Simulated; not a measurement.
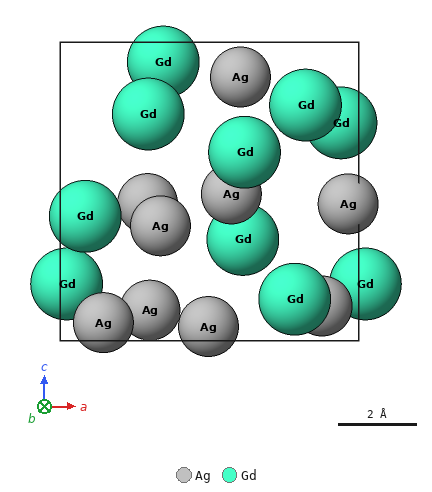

Figure 1. The starting structure (spheres-only view of the cell of the calculation, along the b axis). An atom can appear more than once, as a periodic image.

## Run report: GdAg, geometry relaxation (part 1 of 5)

- system: GdAg (disordered cell, 18 atoms in the cell)
- method: DFT PBEsol, scalar-relativistic, plane waves, PAW, spin-polarised

It belongs to a series of runs on one base structure; here: the quenched cell relaxed, volume free. Figures and captions count atoms from 1; the log counts them from 0 in places.

## Log
```
Gd: projections on atomic orbitals take those of the free atom [Kr 4d10] 4f7 5s2 5p6 5d1 6s2, of charge +0.00 (hamiltonian.pseudopotentials.projection_atoms); the dataset's partial waves leave at most 2.5e-4 of an orbital's norm unspanned inside its sphere
Engine: dft, aarch64-unknown-linux-gnu
Pseudopotentials: kind: paw
Pseudopotential: Ag, paw, valence charge 19, recommended cutoff 420 eV (normal), Ag.paw
Pseudopotential: Gd, paw, valence charge 18, recommended cutoff 420 eV (normal), Gd.paw
Functional definition: PBEsol
  exchange = pbesol_x
  correlation = pbesol_c
Crystal: 18 atoms, lattice volume = 456.749 Å³
Basis set: ecut = 420 eV, 8925 PW (Γ), exchange–correlation on 108×108×108 points (8 copies of the dense FFT grid, shifted against one another)
Bands: 242, of which v1, the nominal top of the filled ones, is band 167 counted from 1 (166 counted from 0)
Symmetry: 1 space group operations
Space group: P1 (ITA 1), of the structure as read, at distance tolerance 7.7e-5 Å
Magnetic group: BNS 1.1 (UNI 1), of the structure as read, at distance tolerance 7.7e-5 Å
k-points: 1
Non-local potential: Ag, projectors of the file, l = 0: 3, l = 1: 2, l = 2: 2, l = 3: 1
Non-local potential: Gd, projectors of the file, l = 0: 3, l = 1: 2, l = 2: 2, l = 3: 3
PAW form: soft (Blöchl's): semilocal exchange-correlation on the pseudo side does not see the compensation charge
PAW frozen core: Ag, regenerated for the run's functional, and the local potential with it (the file was generated under x = pbe(κ = 0.804, μ = 0.2195149727645171), c = pbe(β = 0.06672455060314922))
PAW frozen core: Gd, regenerated for the run's functional, and the local potential with it (the file was generated under x = pbe(κ = 0.804, μ = 0.2195149727645171), c = pbe(β = 0.06672455060314922))
PAW one-centre angular grid: Ag, 590 points (default); XC on 64 Gauss nodes
PAW one-centre angular grid: Gd, 590 points (default); XC on 64 Gauss nodes
Initial density: superposition of atomic densities (chi_scale 0.1, normalization cell)
Starting moments: Σ|m| = 69.39 μB on 9 of 18 sites
Initial wavefunctions: pseudopotential atomic-orbital guess
Functional: x = pbesol(κ = 0.804, μ = 0.12345679012345678), c = pbesol(β = 0.046)
SCF iter   1: F=—  HF=-150736.258620 eV  |F-HF|=—  |Δ(HF+E_count)|=         —  Δρ=2.17e-1 (↑1.77e-1 ↓2.17e-1)  dr2=5.02e1  dr2_m=1.55e2  M=72.022 μB ∫|m|=72.535 μB  β_m=1.00  ethr=3.10e-3  ⟨swp⟩=5.0  Hψ=1425  notcnv=0  defer=34
preconditioner: auto → Kerker (q_TF=auto, 2.588 Å⁻¹)  [metal: Δε(μ)=0.003 eV  Ē_g=9.198 eV  σ=0.050 eV  W_gap=0.03  n_scr=146 (ndim 8)  ℏωp=27.1 eV  f_vac=0.000  D(μ)=23.87/eV (n_scr^D=250)]
spin=Collinear: Kerker preconditioning applied to the charge; magnetization (m = ρ↑ − ρ↓) channel mixes plain (no charge-response kernel on spin).
SCF iter   2: F=—  HF=-150705.149406 eV  |F-HF|=—  |Δ(HF+E_count)|=    3.11e1  Δρ=4.15e-2 (↑2.09e-2 ↓4.15e-2)  dr2=1.96e1  dr2_m=1.76e0  M=65.028 μB ∫|m|=65.351 μB  β_m=0.30  ethr=3.10e-3  ⟨swp⟩=2.5  Hψ=976  notcnv=0  defer=67
SCF iter   3: F=—  HF=-150730.942447 eV  |F-HF|=—  |Δ(HF+E_count)|=    2.58e1  Δρ=6.22e-2 (↑1.33e-2 ↓6.22e-2)  dr2=3.83e1  dr2_m=3.27e0  M=66.670 μB ∫|m|=66.901 μB  β_m=0.13  ethr=3.10e-3  ⟨swp⟩=3.0  Hψ=887  notcnv=0  defer=70
Mixer restart at iter 3: flushing history
SCF iter   4: F=—  HF=-150735.378640 eV  |F-HF|=—  |Δ(HF+E_count)|=    4.44e0  Δρ=3.53e-2 (↑9.95e-3 ↓3.53e-2)  dr2=7.46e0  dr2_m=1.13e0  M=67.735 μB ∫|m|=68.044 μB  β_m=0.09  ethr=3.10e-3  ⟨swp⟩=3.5  Hψ=813  notcnv=0  defer=66
Mixer restart at iter 4: flushing history
SCF iter   5: F=—  HF=-150737.784069 eV  |F-HF|=—  |Δ(HF+E_count)|=    2.41e0  Δρ=3.08e-2 (↑9.10e-3 ↓3.08e-2)  dr2=5.48e0  dr2_m=9.66e-1  M=67.730 μB ∫|m|=68.025 μB  β_m=0.17  ethr=2.24e-3  ⟨swp⟩=3.0  Hψ=514  notcnv=0  defer=66
Mixer restart at iter 5: flushing history
SCF iter   6: F=—  HF=-150741.525119 eV  |F-HF|=—  |Δ(HF+E_count)|=    3.74e0  Δρ=2.30e-2 (↑8.55e-3 ↓2.30e-2)  dr2=3.18e0  dr2_m=6.49e-1  M=67.378 μB ∫|m|=67.661 μB  β_m=0.27  ethr=1.64e-3  ⟨swp⟩=2.5  Hψ=613  notcnv=0  defer=66
Mixer restart at iter 6: flushing history
SCF iter   7: F=—  HF=-150745.746735 eV  |F-HF|=—  |Δ(HF+E_count)|=    4.22e0  Δρ=1.45e-2 (↑7.57e-3 ↓1.45e-2)  dr2=1.59e0  dr2_m=3.05e-1  M=67.032 μB ∫|m|=67.294 μB  β_m=0.30  ethr=9.55e-4  ⟨swp⟩=2.5  Hψ=610  notcnv=0  defer=70
SCF iter   8: F=—  HF=-150748.003012 eV  |F-HF|=—  |Δ(HF+E_count)|=    2.26e0  Δρ=1.00e-2 (↑5.70e-3 ↓1.00e-2)  dr2=4.37e-1  dr2_m=2.05e-1  M=66.952 μB ∫|m|=67.204 μB  β_m=0.30  ethr=4.77e-4  ⟨swp⟩=3.0  Hψ=721  notcnv=0  defer=70
SCF iter   9: F=—  HF=-150749.173561 eV  |F-HF|=—  |Δ(HF+E_count)|=    1.17e0  Δρ=5.69e-3 (↑5.69e-3 ↓5.12e-3)  dr2=9.63e-2  dr2_m=1.09e-1  M=66.834 μB ∫|m|=67.064 μB  β_m=0.30  ethr=1.31e-4  ⟨swp⟩=2.5  Hψ=726  notcnv=0  defer=70
SCF iter  10: F=—  HF=-150749.775953 eV  |F-HF|=—  |Δ(HF+E_count)|=   6.02e-1  Δρ=4.66e-3 (↑4.66e-3 ↓3.64e-3)  dr2=4.54e-2  dr2_m=6.42e-2  M=66.760 μB ∫|m|=66.982 μB  β_m=0.30  ethr=2.89e-5  ⟨swp⟩=2.5  Hψ=718  notcnv=0  defer=70
Mixer restart at iter 10: flushing history
spin-set hold released at iteration 10 (site moments contracting): the magnetisation degrees of freedom join the quasi-Newton model from the next iteration; the mixer history was flushed
SCF iter  11: F=—  HF=-150750.073372 eV  |F-HF|=—  |Δ(HF+E_count)|=   2.97e-1  Δρ=3.40e-3 (↑3.40e-3 ↓2.76e-3)  dr2=3.20e-2  dr2_m=3.52e-2  M=66.743 μB ∫|m|=66.965 μB  β_m=0.65  ethr=1.36e-5  ⟨swp⟩=2.0  Hψ=772  notcnv=0  defer=70
SCF iter  12: F=—  HF=-150750.837263 eV  |F-HF|=—  |Δ(HF+E_count)|=   7.64e-1  Δρ=9.74e-2 (↑4.42e-3 ↓9.74e-2)  dr2=6.10e1  dr2_m=9.66e0  M=64.714 μB ∫|m|=64.857 μB  β_m=0.35  ethr=9.61e-6  ⟨swp⟩=3.5  Hψ=973  notcnv=0  defer=70  recentre
SCF iter  13: F=—  HF=-150750.391148 eV  |F-HF|=—  |Δ(HF+E_count)|=   4.46e-1  Δρ=3.48e-3 (↑6.59e-4 ↓3.48e-3)  dr2=1.05e-1  dr2_m=1.06e-2  M=66.607 μB ∫|m|=66.832 μB  β_m=0.28  ethr=9.61e-6  ⟨swp⟩=3.0  Hψ=965  notcnv=0  defer=73
SCF iter  14: F=—  HF=-150750.383675 eV  |F-HF|=—  |Δ(HF+E_count)|=   7.47e-3  Δρ=2.52e-3 (↑4.43e-4 ↓2.52e-3)  dr2=4.94e-2  dr2_m=6.13e-3  M=66.628 μB ∫|m|=66.851 μB  β_m=0.35  ethr=9.61e-6  ⟨swp⟩=2.0  Hψ=569  notcnv=0  defer=73
SCF iter  15: F=—  HF=-150750.382088 eV  |F-HF|=—  |Δ(HF+E_count)|=   1.59e-3  Δρ=2.15e-3 (↑3.31e-4 ↓2.15e-3)  dr2=3.36e-2  dr2_m=4.88e-3  M=66.572 μB ∫|m|=66.793 μB  β_m=0.38  ethr=9.61e-6  ⟨swp⟩=1.5  Hψ=452  notcnv=0  defer=73
SCF iter  16: F=—  HF=-150750.381842 eV  |F-HF|=—  |Δ(HF+E_count)|=   2.47e-4  Δρ=1.91e-3 (↑2.40e-4 ↓1.91e-3)  dr2=2.52e-2  dr2_m=3.87e-3  M=66.561 μB ∫|m|=66.779 μB  β_m=0.36  ethr=9.61e-6  ⟨swp⟩=1.5  Hψ=472  notcnv=0  defer=73
SCF iter  17: F=—  HF=-150750.381455 eV  |F-HF|=—  |Δ(HF+E_count)|=   3.87e-4  Δρ=1.64e-3 (↑1.66e-4 ↓1.64e-3)  dr2=1.75e-2  dr2_m=2.87e-3  M=66.511 μB ∫|m|=66.729 μB  β_m=0.39  ethr=7.56e-6  ⟨swp⟩=1.5  Hψ=429  notcnv=0  defer=73
SCF iter  18: F=—  HF=-150750.381268 eV  |F-HF|=—  |Δ(HF+E_count)|=   1.87e-4  Δρ=1.44e-3 (↑1.06e-4 ↓1.44e-3)  dr2=1.39e-2  dr2_m=2.14e-3  M=66.465 μB ∫|m|=66.679 μB  β_m=0.35  ethr=5.25e-6  ⟨swp⟩=2.0  Hψ=429  notcnv=0  defer=73
SCF iter  19: F=—  HF=-150750.381067 eV  |F-HF|=—  |Δ(HF+E_count)|=   2.00e-4  Δρ=1.27e-3 (↑7.15e-5 ↓1.27e-3)  dr2=1.06e-2  dr2_m=1.63e-3  M=66.463 μB ∫|m|=66.678 μB  β_m=0.15  ethr=4.16e-6  ⟨swp⟩=1.0  Hψ=411  notcnv=0  defer=73
SCF iter  20: F=—  HF=-150750.380000 eV  |F-HF|=—  |Δ(HF+E_count)|=   1.07e-3  Δρ=2.37e-4 (↑1.90e-4 ↓2.37e-4)  dr2=2.28e-4  dr2_m=1.40e-4  M=66.401 μB ∫|m|=66.613 μB  β_m=0.27  ethr=3.19e-6  ⟨swp⟩=2.0  Hψ=729  notcnv=0  defer=73
SCF iter  21: F=—  HF=-150750.379929 eV  |F-HF|=—  |Δ(HF+E_count)|=   7.17e-5  Δρ=1.54e-4 (↑9.31e-5 ↓1.54e-4)  dr2=1.49e-4  dr2_m=5.02e-5  M=66.385 μB ∫|m|=66.598 μB  β_m=0.50  ethr=6.86e-8  ⟨swp⟩=2.0  Hψ=713  notcnv=0  defer=73
SCF iter  22: F=—  HF=-150750.379962 eV  |F-HF|=—  |Δ(HF+E_count)|=   3.34e-5  Δρ=1.28e-4 (↑5.57e-5 ↓1.28e-4)  dr2=1.83e-4  dr2_m=1.89e-5  M=66.383 μB ∫|m|=66.595 μB  β_m=0.59  ethr=4.48e-8  ⟨swp⟩=2.0  Hψ=585  notcnv=0  defer=73
SCF iter  23: F=—  HF=-150750.380081 eV  |F-HF|=—  |Δ(HF+E_count)|=   1.19e-4  Δρ=1.72e-4 (↑3.50e-5 ↓1.72e-4)  dr2=3.07e-4  dr2_m=2.17e-5  M=66.386 μB ∫|m|=66.599 μB  β_m=0.43  ethr=4.48e-8  ⟨swp⟩=2.0  Hψ=673  notcnv=0  defer=73
SCF iter  24: F=—  HF=-150750.380065 eV  |F-HF|=—  |Δ(HF+E_count)|=   1.60e-5  Δρ=6.41e-5 (↑2.05e-5 ↓6.41e-5)  dr2=4.14e-5  dr2_m=2.92e-6  M=66.389 μB ∫|m|=66.602 μB  β_m=0.38  ethr=4.48e-8  ⟨swp⟩=2.0  Hψ=653  notcnv=0  defer=73
SCF iter  25: F=—  HF=-150750.379952 eV  |F-HF|=—  |Δ(HF+E_count)|=   1.13e-4  Δρ=2.38e-5 (↑1.61e-5 ↓2.38e-5)  dr2=8.95e-6  dr2_m=7.10e-7  M=66.386 μB ∫|m|=66.599 μB  β_m=0.54  ethr=1.24e-8  ⟨swp⟩=1.5  Hψ=542  notcnv=0  defer=73
SCF iter  26: F=—  HF=-150750.379953 eV  |F-HF|=—  |Δ(HF+E_count)|=   8.72e-7  Δρ=3.33e-5 (↑1.05e-5 ↓3.33e-5)  dr2=1.28e-5  dr2_m=9.67e-7  M=66.386 μB ∫|m|=66.599 μB  β_m=0.54  ethr=2.69e-9  ⟨swp⟩=2.0  Hψ=673  notcnv=0  defer=73
SCF iter  27: F=—  HF=-150750.379953 eV  |F-HF|=—  |Δ(HF+E_count)|=   3.30e-7  Δρ=2.80e-5 (↑9.34e-6 ↓2.80e-5)  dr2=9.07e-6  dr2_m=7.26e-7  M=66.385 μB ∫|m|=66.598 μB  β_m=0.53  ethr=2.69e-9  ⟨swp⟩=2.0  Hψ=651  notcnv=0  defer=73
SCF iter  28: F=—  HF=-150750.379953 eV  |F-HF|=—  |Δ(HF+E_count)|=   1.32e-7  Δρ=1.35e-5 (↑6.39e-6 ↓1.35e-5)  dr2=2.53e-6  dr2_m=1.73e-7  M=66.383 μB ∫|m|=66.596 μB  β_m=0.55  ethr=2.69e-9  ⟨swp⟩=2.0  Hψ=581  notcnv=0  defer=73
SCF iter  29: F=—  HF=-150750.379953 eV  |F-HF|=—  |Δ(HF+E_count)|=   3.77e-7  Δρ=2.07e-5 (↑7.09e-6 ↓2.07e-5)  dr2=3.69e-6  dr2_m=3.56e-7  M=66.382 μB ∫|m|=66.594 μB  β_m=0.45  ethr=7.61e-10  ⟨swp⟩=2.0  Hψ=669  notcnv=0  defer=73
SCF iter  30: F=—  HF=-150750.379953 eV  |F-HF|=—  |Δ(HF+E_count)|=   1.59e-7  Δρ=1.23e-5 (↑3.98e-6 ↓1.23e-5)  dr2=1.66e-6  dr2_m=1.36e-7  M=66.381 μB ∫|m|=66.594 μB  β_m=0.36  ethr=7.61e-10  ⟨swp⟩=2.0  Hψ=653  notcnv=0  defer=73
SCF iter  31: F=—  HF=-150750.379953 eV  |F-HF|=—  |Δ(HF+E_count)|=   1.00e-7  Δρ=6.10e-6 (↑2.64e-6 ↓6.10e-6)  dr2=3.73e-7  dr2_m=4.42e-8  M=66.381 μB ∫|m|=66.594 μB  β_m=0.38  ethr=4.98e-10  ⟨swp⟩=1.5  Hψ=503  notcnv=0  defer=73
SCF iter  32: F=—  HF=-150750.379953 eV  |F-HF|=—  |Δ(HF+E_count)|=   4.74e-8  Δρ=4.13e-6 (↑2.13e-6 ↓4.13e-6)  dr2=1.63e-7  dr2_m=1.99e-8  M=66.381 μB ∫|m|=66.594 μB  β_m=0.38  ethr=1.12e-10  ⟨swp⟩=2.0  Hψ=591  notcnv=0  defer=73
SCF iter  33: F=—  HF=-150750.379953 eV  |F-HF|=—  |Δ(HF+E_count)|=   1.17e-8  Δρ=3.67e-6 (↑2.19e-6 ↓3.67e-6)  dr2=1.97e-7  dr2_m=1.75e-8  M=66.381 μB ∫|m|=66.594 μB  β_m=0.39  ethr=3.00e-11  ⟨swp⟩=11.5  Hψ=1961  notcnv=0
SCF iter  34: F=-150750.379953 eV  HF=-150750.379953 eV  |F-HF|=4.46e-8  |Δ(HF+E_count)|=   3.59e-8  Δρ=2.28e-6 (↑1.47e-6 ↓2.28e-6)  dr2=6.70e-8  dr2_m=6.24e-9  M=66.380 μB ∫|m|=66.593 μB  ethr=3.00e-11  ⟨swp⟩=2.0  Hψ=1309  notcnv=0
SCF 1 converged in 34 iterations: F = -150750.379953 eV  dr2 = 6.70e-8
  greatest PAW one-centre occupation: 1.001 electrons in one spin orbital (limit 2), on the Ag atom at site 1 (counted from 0), in its partial waves of l = 0
relax step   1: F+E_penalty+E_count = -150750.37995312 eV  Δ(F+E_penalty+E_count) = +0.000e0 eV  max|allowed force component| = 1.389e0 eV/Å  Δτ_max = 0.0000 Å  P = +1.015 GPa  Ω = 456.749 Å³  fix = [alpha, beta, gamma, b/a, c/a]  reactions: b/a +2.393, c/a -1.720 GPa; alpha +2.096, beta -1.273, gamma +1.804 GPa/rad  (34 SCF iters, dr2 threshold 1.00e-7 eV, accepted)
Crystal: 18 atoms, lattice volume = 458.928 Å³
Basis set: ecut = 420 eV, 9045 PW (Γ), exchange–correlation on 108×108×108 points (8 copies of the dense FFT grid, shifted against one another)
Initial density: handed on by an earlier stage of this run
Starting moments: Σ|m| = 69.39 μB on 9 of 18 sites; this step starts from the density that it was given
Initial wavefunctions: those handed on with the density
iter 1 solved again at ethr=3.25e-4 eV; its pass at ethr=3.10e-3 eV (dr2=1.08e0 eV) is discarded
```

Time and hardware: the PBEsol cell relaxation behind this (18 atoms in its input) took 3.9 min of wall time on 8 threads of Arm Neoverse V1, with a peak memory of 1 GiB. Command: `dft run input.yaml --threads 8 --pin off --max-ram 14336MiB --backend cpu --events-out ev --progress --plain --runs-dir out`. The host was shared with other jobs. The program was a development build.
